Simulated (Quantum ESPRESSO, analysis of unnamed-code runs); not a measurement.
# CaO (Fm-3m):Si_Ca (+2), modes by finite differences (Quantum ESPRESSO), part 2 of 2

Aim: the highest vibrational modes at Si_Ca in CaO (Fm-3m), charge +2, from forces under small displacements. Model: a cell of 64 host atoms with 1 Ca taken out and 1 Si put in.

Quantum ESPRESSO 7.5; Quantum ESPRESSO plane-wave DFT, PBE, GBRV 1.5 PBE potentials; relaxation and finite-displacement force constants of a defect supercell.

So far: Starting point; Relaxation.

## Step 2: Relaxation (continued)

Level of this step: Quantum ESPRESSO plane-wave DFT, PBE, GBRV 1.5 PBE potentials; relaxation of all atoms of a defect supercell at fixed charge in a uniform background (Quantum ESPRESSO).

The steps of the relaxation (22 of 24):

```
step  energy less that of the first step (eV)
   0                                   0.0000
   1                                  -0.4292
   2                                  -0.9372
   3                                  -1.5907
   4                                  -2.2337
   5                                  -3.0418
   7                                  -4.4905
   8                                  -4.6271
   9                                  -4.7995
  10                                  -4.8543
  11                                  -4.8613
  12                                  -4.8680
  13                                  -4.8720
  14                                  -4.8739
  15                                  -4.8746
  16                                  -4.8750
  18                                  -4.8753
  19                                  -4.8755
  20                                  -4.8756
  21                                  -4.8757
  22                                  -4.8757
  23                                  -4.8758
```

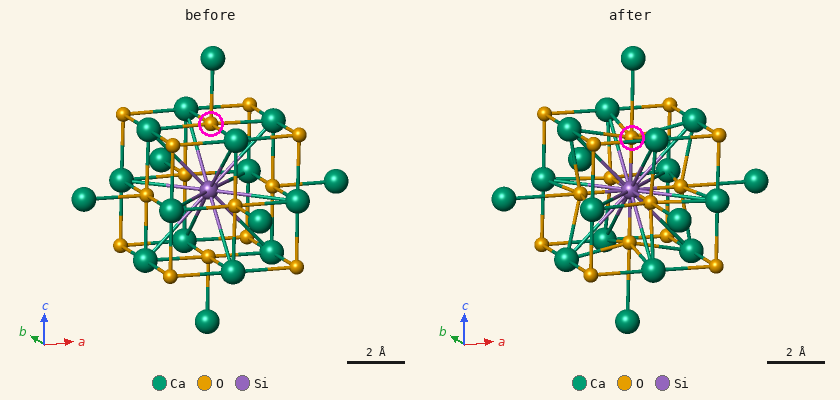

Before and after: the atoms that start within 5 Å of the centre. O61, which moves most, is ringed if it is among them. Bonds to atoms that aren't drawn are left out.

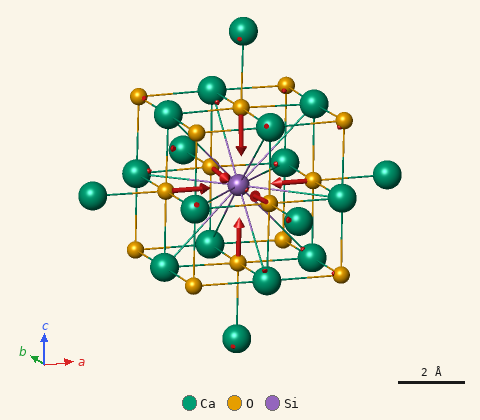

Displacements in the relaxation near the centre, exaggerated; the longest in the cell stands for 0.52 Å.

The atoms that moved most (Å):

```
atom      dx      dy      dz  length
 O61   0.001  -0.034  -0.524   0.525
 O31   0.495  -0.026   0.006   0.496
 O53   0.003  -0.002   0.493   0.493
 O62   0.008  -0.489  -0.042   0.491
 O63  -0.473   0.003  -0.002   0.473
 O46  -0.028   0.453  -0.003   0.453
 O15   0.102  -0.005   0.015   0.103
 O37  -0.028  -0.007   0.087   0.091
```

From the first step to the last the energy fell by 4.876 eV, and the largest move was 0.52 Å (O61).

## Step 3: Displaced atoms

Forces at +u and −u give one row of force constants by a central difference; the threshold is tighter, since small differences of forces are read.

7 atoms, those nearest to the centre (O31, O46, O53, Si57, O61, O62 and O63) are moved by ±0.015 Å along x, y and z, one at a time: 42 runs. The first:

The input, pw.in:

```
&CONTROL
  calculation = 'scf'
  prefix = 'pwscf'
  outdir = './tmp'
  pseudo_dir = './pseudo'
  tprnfor = .true.
  disk_io = 'low'
/
&SYSTEM
  ibrav = 0
  nat = 64
  ntyp = 3
  ecutwfc = 45
  ecutrho = 360
  nbnd = 260
  occupations = 'smearing'
  smearing = 'fd'
  degauss = 0.00073499
  tot_charge = 2
  nosym = .true.
/
&ELECTRONS
  conv_thr = 1d-09
  electron_maxstep = 100
  mixing_beta = 0.5
  startingpot = 'file'
  startingwfc = 'file'
/
ATOMIC_SPECIES
Ca    40.0780 ca_pbe_v1.uspp.F.UPF
O     15.9990 o_pbe_v1.2.uspp.F.UPF
Si    28.0850 si_pbe_v1.uspp.F.UPF
CELL_PARAMETERS angstrom
   9.6614336492    0.0000000000    0.0000000000
   0.0000000000    9.6614336492    0.0000000000
   0.0000000000    0.0000000000    9.6614336492
ATOMIC_POSITIONS crystal
Ca    -0.0001454385   -0.0000797274   -0.0001136057
Ca    -0.0001973296    0.2496003481    0.2494210746
[... 28 atom lines left out ...]
O      0.3026890692    0.4994029241    0.4998662704
[... 21 atom lines left out ...]
O      0.4999666697    0.4994020644    0.3004728233
[... 3 atom lines left out ...]
Si     0.4997666818    0.5004791324    0.4998955584
[... 3 atom lines left out ...]
O      0.4999747294    0.4993928152    0.6991511991
O      0.4999739372    0.6979493765    0.4998492860
O      0.6995166314    0.4994128803    0.4998743781
O      0.7483520988    0.7484240233    0.7483992834
K_POINTS gamma
```

Run with:

```sh
> OMP_NUM_THREADS=1 mpirun -n 4 pw.x -in pw.in > pw.out
```

Log:

```text
[shortened: banners, details of potentials and solvers, and blank lines are left out]
[banner, memory and clock lines left out]
     gamma-point specific algorithms are used
     one sub-group per band group will be used
     bravais-lattice index     =            0
     lattice parameter (alat)  =      18.2575  a.u.
     unit-cell volume          =    6085.8512 (a.u.)^3
     number of atoms/cell      =           64
     number of atomic types    =            3
     number of electrons       =       504.00
     number of Kohn-Sham states=          260
     kinetic-energy cutoff     =      45.0000  Ry
     charge density cutoff     =     360.0000  Ry
     scf convergence threshold =      1.0E-09
     mixing beta               =       0.5000
     number of iterations used =            8  plain     mixing
     Exchange-correlation= SLA  PW   PBE  PBE
                           (   1   4   3   4   0   0   0)
     crystal axes: (cart. coord. in units of alat)
[...]
Check: negative core charge=   -0.000002
     The initial density is read from file :
     ./tmp/pwscf.save/charge-density
     Self-consistent Calculation
     iteration #  1     ecut=    45.00 Ry     beta= 0.50
     total energy              =   -3376.09962876 Ry
     estimated scf accuracy    <       0.02724517 Ry
     iteration #  2     ecut=    45.00 Ry     beta= 0.50
[...]
total energy              =   -3376.10444317 Ry
     estimated scf accuracy    <          1.1E-09 Ry
     iteration # 10     ecut=    45.00 Ry     beta= 0.50
[...]
k = 0.0000 0.0000 0.0000 ( 15552 PWs)   bands (ev):
   -30.7315 -30.7108 -30.7018 -30.3096 -30.3070 -30.3030 -30.2053 -30.1873
[...]
the Fermi energy is     9.7296 ev
!    total energy              =   -3376.10444317 Ry
     estimated scf accuracy    <          1.1E-10 Ry
[...]
convergence has been achieved in  10 iterations
     Forces acting on atoms (cartesian axes, Ry/au):
     atom    1 type  1   force =    -0.00008548   -0.00000298   -0.00001638
[...]
Total force =     0.005143     Total SCF correction =     0.000037
```

Force on Si57 when it is itself moved (eV/Å):

```
move       Fx       Fy       Fz
  −x   0.2020  -0.0033  -0.0003
  +x  -0.2039  -0.0034  -0.0003
  −y  -0.0012   0.1917  -0.0003
  +y  -0.0013  -0.2011  -0.0003
  −z  -0.0012  -0.0034   0.2010
  +z  -0.0012  -0.0034  -0.2017
```

## Step 4: The modes

The force constants among the moved atoms are symmetrised, corrected on the diagonal by the sum over all atoms, weighted by the masses and diagonalised.

Frequencies (cm⁻¹): 207, 223, 223, 224, 229, 280, 280, 280, 290, 291, 295, 356, 357, 357, 445, 446, 447, 493, 507, 507, 507.

The highest, neighbours within 1.3 cm⁻¹ together:

```
mode (cm⁻¹)  modes     mostly on  share
        507      3     6 O atoms   0.69
        493      1     6 O atoms   0.99
        446      3     6 O atoms   1.00
        356      3     6 O atoms   1.00
        295      1  Si57 and 3 O   0.96
        291      1  Si57 and 5 O   0.99
```

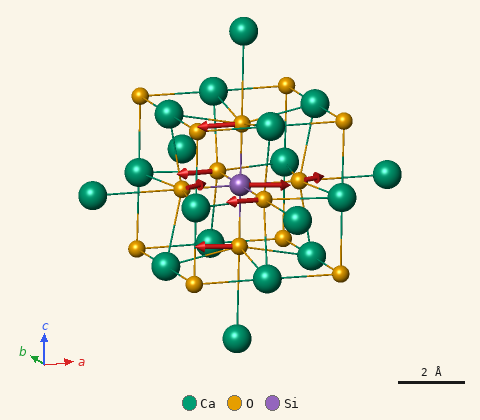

Displacements in the mode at 507 cm⁻¹; arrows are exaggerated. Bonds to atoms that aren't drawn are left out.

## Step 5: Outcome

- atoms displaced: 7
- highest modes: 507 (3 modes), 493, 446 (3 modes), 356 (3 modes) cm⁻¹
- highest mode lies on: 6 O atoms, share 0.69

The highest mode lies at 507 cm⁻¹, with a share of 0.69 on 6 O atoms. In the relaxed cell the nearest neighbours of Si57 are O62 at 1.91 Å, O31 at 1.92 Å and O61 at 1.93 Å. The host's spectrum isn't part of this session; modes inside it are discrete here only because the other atoms are held. Limits: harmonic modes at zero temperature, one cell at the zone centre, and PBE's own bond lengths, which move frequencies by a few per cent; hydrogen in a bridge or a short hydrogen bond is strongly anharmonic, and modes on the outer displaced atoms depend on the cut.

[Logs are printed without paths, hosts, clocks, repeated set-up lines and the standing remarks that a program may print on its own settings, such as how far it seeks lower states.]

[Hosts, paths, dates, database ids (printed as entryN), source tags and the programs' standing remarks are cut or masked in the printed files.]
